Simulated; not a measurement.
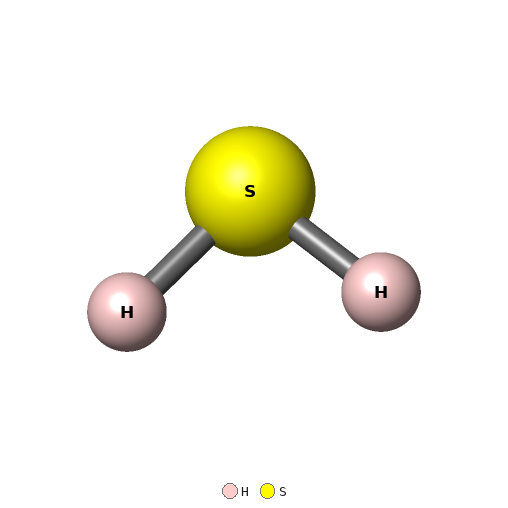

The geometry was computed by an optimisation with PBE0-D4/def2-TZVP. Properties computed with RKS PBE0-D4/def2-TZVP.

Predict the main results.

The species is H₂S.
- dipole moment: 1.16 D

The PBE0-D4/def2-TZVP relaxation behind this (3 atoms in its input) took 0.7 s of wall time on 4 threads of Arm Neoverse V2. The host was shared, and the program was a development build.
